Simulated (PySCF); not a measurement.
**C₄H₁₀FGeP: spin–spin coupling calculation**

- system: C₄H₁₀FGeP
- method: BHandHLYP/cc-pVDZ indirect spin-spin coupling, non-relativistic, gas phase (PySCF 2.14.0)

The geometry comes from this level: GFN2-xTB.

Figures and captions count atoms from 1; the log counts them from 0 in places.

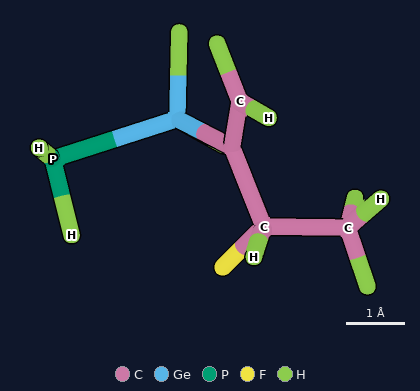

Fig. 1: The structure as given in the input (stick view, seen at a tilt). Sticks mark near contacts. Bond lengths as drawn: C–C 1.32 to 1.52 Å, C–F 1.40 Å, C–Ge 1.98 Å, C–H 1.08 to 1.10 Å, Ge–H 1.51 Å, Ge–P 2.30 Å and H–P 1.38 to 1.39 Å.

The input
```
{"job": {"kind": "j", "xc": "BHandHLYP", "basis": "cc-pVDZ"}, "charge": 0, "multiplicity": 1}
C     -0.091621    -0.383278     1.916862
C     -0.014584    -0.144474     0.619357
Ge     1.349354    -0.951925    -0.559635
P      3.202913     0.328067    -1.014326
C     -0.952009     0.782035    -0.086564
C     -2.253417     0.092807    -0.460476
F     -0.315551     1.184718    -1.264616
H      0.587421    -1.073068     2.391668
H     -0.829035     0.083955     2.553547
H      1.787933    -2.218899     0.145362
H      0.678073    -1.406032    -1.831093
H      2.451372     1.380330    -1.510238
H      3.224097     0.866133     0.266463
H     -1.137006     1.704466     0.478477
H     -2.033999    -0.805387    -1.034528
H     -2.870181     0.756395    -1.061932
H     -2.790759    -0.183812     0.441762
```

The first line tells a small driver script what to run in PySCF; the rest is the geometry in Å.

Machine: 1 CPU thread, shared host.

Run as:
```bash
OMP_NUM_THREADS=1 python <driver script> task.json out
```

The program's output
```
coarse grid: 64568 points
cycle   1  E = -2676.3667296666  dE =  1.780e-01  |g| = 5.356e-01  |ddm| = 7.026e+00
cycle   2  E = -2676.3820185684  dE = -1.529e-02  |g| = 5.333e-01  |ddm| = 1.611e+00
cycle   3  E = -2676.4293480437  dE = -4.733e-02  |g| = 5.786e-02  |ddm| = 7.293e-01
cycle   4  E = -2676.4299277021  dE = -5.797e-04  |g| = 2.971e-02  |ddm| = 1.299e-01
cycle   5  E = -2676.4301472152  dE = -2.195e-04  |g| = 6.059e-03  |ddm| = 5.905e-02
cycle   6  E = -2676.4301557607  dE = -8.545e-06  |g| = 2.274e-03  |ddm| = 1.256e-02
final grid: 135120 points
cycle   7  E = -2676.4302130867  dE =  4.780e-07  |g| = 2.735e-03  |ddm| = 8.169e-03
cycle   8  E = -2676.4302119289  dE =  1.158e-06  |g| = 3.485e-03  |ddm| = 9.331e-03
cycle   9  E = -2676.4302150008  dE = -3.072e-06  |g| = 1.606e-04  |ddm| = 5.136e-03
cycle  10  E = -2676.4302150069  dE = -6.071e-09  |g| = 2.793e-05  |ddm| = 2.904e-04
cycle  11  E = -2676.4302150071  dE = -2.083e-10  |g| = 1.360e-05  |ddm| = 7.466e-05
```

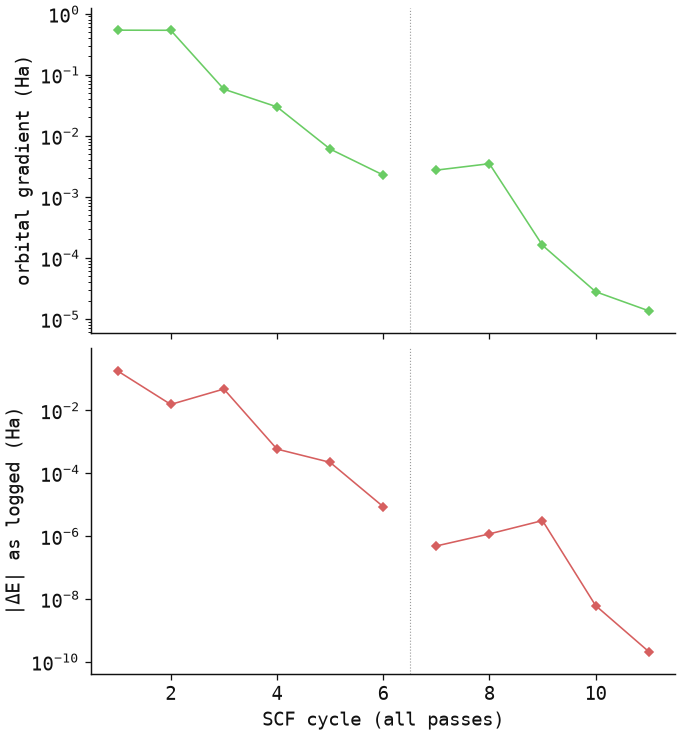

Fig. 2: Convergence of the self-consistent field: orbital gradient and size of the energy change against the SCF cycle. The dotted line marks the change from a coarse to the final integration grid. The first 6 cycles use a coarse grid, the final grid takes over at cycle 7, and the field converges after 11 cycles in all.

```
converged SCF energy = -2676.4302150071

Indirect spin-spin couplings (Hz)
  i      j    bonds     total        FC       PSO       DSO        SD
  0 C    1 C    1     86.475    95.633    -9.438     0.280         -
  0 C    3 P    3      0.433     0.055     0.166    -0.091     0.303
  0 C    4 C    2     -2.852    -2.763    -0.123     0.034         -
  0 C    5 C    3      4.794     4.769     0.028    -0.003         -
  0 C    6 F    3     14.286    15.139    -0.203    -0.274    -0.375
  0 C    7 H    1    169.501   168.670    -0.006     0.837         -
  0 C    8 H    1    161.349   160.580    -0.030     0.800         -
  0 C    9 H    3      1.312     1.352    -0.135     0.095         -
  0 C   10 H    3      4.781     5.266     0.117    -0.603         -
  0 C   11 H    4     -0.328    -0.231     0.082    -0.179         -
  0 C   13 H    3      6.564     6.670    -0.190     0.083         -
  0 C   14 H    4     -0.205    -0.249     0.132    -0.088         -
  0 C   15 H    4      1.148     1.251     0.196    -0.298         -
  0 C   16 H    4      0.200     0.137    -0.127     0.191         -
  1 C    3 P    2     -3.294    -2.260    -0.562    -0.089    -0.383
  1 C    4 C    1     61.971    63.098    -1.524     0.397         -
  1 C    5 C    2     -4.421    -4.389    -0.117     0.086         -
  1 C    6 F    2     46.311    47.073    -1.688     0.380     0.545
  1 C    7 H    2     -5.864    -4.244    -1.503    -0.117         -
  1 C    8 H    2     -6.528    -4.737    -1.579    -0.211         -
  1 C    9 H    2      7.212     7.712    -0.209    -0.291         -
  1 C   10 H    2      2.187     2.683    -0.121    -0.375         -
  1 C   11 H    3      0.991     0.992    -0.083     0.082         -
  1 C   12 H    3      2.545     2.398    -0.096     0.243         -
  1 C   13 H    2     -3.032    -3.079    -0.147     0.194         -
  1 C   14 H    3      3.454     3.148    -0.076     0.383         -
  1 C   15 H    3      5.539     5.557     0.252    -0.270         -
  1 C   16 H    3      0.819     0.600    -0.023     0.242         -
  3 P    4 C    3     -0.144     0.085    -0.118    -0.069    -0.042
  3 P    6 F    4     -6.890    -7.987    -0.786     0.114     1.770
  3 P    7 H    4     -0.539    -0.090    -0.036    -0.241    -0.171
  3 P    8 H    4     -0.372    -0.228     0.138    -0.411     0.128
  3 P    9 H    2     30.584    31.290    -0.028    -0.697     0.019
  3 P   10 H    2     20.950    21.670    -0.008    -0.760     0.050
  3 P   11 H    1    192.440   187.849     4.191     0.841    -0.442
  3 P   12 H    1    182.574   177.376     4.817     0.818    -0.438
  3 P   13 H    4     -0.742    -0.307    -0.046    -0.254    -0.134
  3 P   14 H    5     -0.333     0.045     0.027    -0.397    -0.008
  3 P   15 H    5     -0.238     0.020     0.135    -0.363    -0.030
  3 P   16 H    5     -0.295     0.025     0.149    -0.441    -0.027
  4 C    5 C    1     54.958    55.530    -0.849     0.278         -
  4 C    6 F    1   -144.054  -196.423    30.037     1.190    21.143
  4 C    7 H    3     10.844    10.949     0.223    -0.327         -
  4 C    8 H    3      7.380     7.182    -0.036     0.234         -
  4 C    9 H    3      1.508     2.016     0.095    -0.603         -
  4 C   10 H    3     -0.081    -0.101    -0.047     0.068         -
  4 C   13 H    1    162.140   161.342    -0.583     1.381         -
  4 C   14 H    2     -4.705    -4.728    -0.113     0.136         -
  4 C   15 H    2     -3.873    -3.864    -0.065     0.056         -
  4 C   16 H    2      1.353     1.152     0.095     0.106         -
  5 C    6 F    2     25.073    25.070    -0.681     0.088     0.596
  5 C    7 H    4     -2.295    -2.246     0.197    -0.245         -
  5 C    8 H    4     -1.886    -1.955     0.011     0.058         -
  5 C    9 H    4     -0.320    -0.080     0.079    -0.319         -
  5 C   13 H    2     -0.989    -0.914    -0.001    -0.074         -
  5 C   14 H    1    139.422   137.892     0.671     0.859         -
  5 C   15 H    1    138.403   136.886     0.736     0.781         -
  5 C   16 H    1    136.642   135.104     0.750     0.788         -
  6 F    8 H    4     -1.607    -1.141     0.691    -0.967    -0.191
  6 F    9 H    4     15.600    18.413     0.443    -3.212    -0.044
  6 F   10 H    4     11.027    10.316    -0.870     1.451     0.131
  6 F   11 H    5      3.279     2.291    -1.320     2.201     0.107
  6 F   13 H    2     49.122    45.027     7.826    -0.143    -3.588
  6 F   14 H    3      5.645     4.729     0.962     0.351    -0.398
  6 F   15 H    3      6.179     4.945     1.378     0.316    -0.460
  6 F   16 H    3     40.050    41.623     0.445    -1.677    -0.341
  7 H    8 H    2     -1.681    -1.250     2.544    -2.975         -
  7 H    9 H    4      1.255    -0.195    -0.733     2.183         -
  7 H   10 H    4     -1.812     0.186     0.417    -2.414         -
  7 H   11 H    5     -0.536     0.095     0.303    -0.934         -
  7 H   12 H    5      0.555     0.120    -0.262     0.697         -
  7 H   13 H    4     -2.886    -2.524     0.972    -1.334         -
  7 H   15 H    5     -1.004    -0.585     0.977    -1.396         -
  8 H    9 H    4     -0.838    -0.443     0.695    -1.090         -
  8 H   10 H    4      0.435     1.586     0.725    -1.875         -
  8 H   11 H    5     -0.178     0.137     0.401    -0.716         -
  8 H   12 H    5      0.307     0.253     0.245    -0.191         -
  8 H   13 H    4     -1.526    -2.133    -0.725     1.331         -
  8 H   15 H    5     -0.711    -0.580     0.605    -0.736         -
  8 H   16 H    5      0.664     0.122    -0.855     1.396         -
  9 H   10 H    2      1.077     4.244     0.360    -3.527         -
  9 H   11 H    3      6.234     9.391     0.514    -3.671         -
  9 H   12 H    3     -1.432    -0.629     0.115    -0.918         -
  9 H   13 H    4     -1.204     0.237     0.751    -2.191         -
  9 H   14 H    5     -0.781    -0.019    -0.073    -0.689         -
  9 H   15 H    5     -0.778     0.204     0.615    -1.597         -
  9 H   16 H    5     -0.408     0.129     0.322    -0.859         -
 10 H   11 H    3      0.401     0.828    -0.002    -0.425         -
 10 H   12 H    3      5.241     8.392     0.506    -3.656         -
 10 H   13 H    4     -1.367    -0.633     0.923    -1.657         -
 10 H   14 H    5      1.729     0.069    -1.068     2.728         -
 10 H   15 H    5      0.221    -0.119     0.326     0.014         -
 10 H   16 H    5      0.190     0.121     0.437    -0.368         -
 11 H   12 H    2    -12.355   -12.923     0.694    -0.126         -
 11 H   13 H    5      0.415     0.155     0.063     0.196         -
 11 H   14 H    6     -0.214    -0.006     0.207    -0.415         -
 11 H   16 H    6     -0.297    -0.018     0.517    -0.797         -
 12 H   13 H    5      0.278     0.098    -0.012     0.192         -
 12 H   14 H    6     -0.623     0.007     0.343    -0.972         -
 12 H   15 H    6     -0.316     0.044     0.451    -0.811         -
 12 H   16 H    6     -0.324    -0.001     0.404    -0.727         -
 13 H   14 H    3      9.604    10.314     1.823    -2.533         -
 13 H   15 H    3      2.885     2.700     0.317    -0.132         -
 13 H   16 H    3      1.738     1.505     0.337    -0.104         -
 14 H   15 H    2    -11.721   -11.500     1.963    -2.184         -
 14 H   16 H    2    -12.923   -12.712     1.961    -2.171         -
 15 H   16 H    2    -12.357   -11.978     2.070    -2.449         -
```

Summary

| quantity | value |
| --- | --- |
| outcome | converged |
| total energy | −2676.430215 hartree |
| HOMO | −8.09 eV |
| LUMO | 0.76 eV |
| dipole moment | 2.55 D |
| wall time | 95 s |
| peak memory | 0.9 GiB |

Settings noted for this run: BHandHLYP/cc-pVDZ. Spin–orbit coupling is left out, which matters for the heavy atoms.

Hardware: one thread of Arm Neoverse N1. The machine was shared with other jobs.
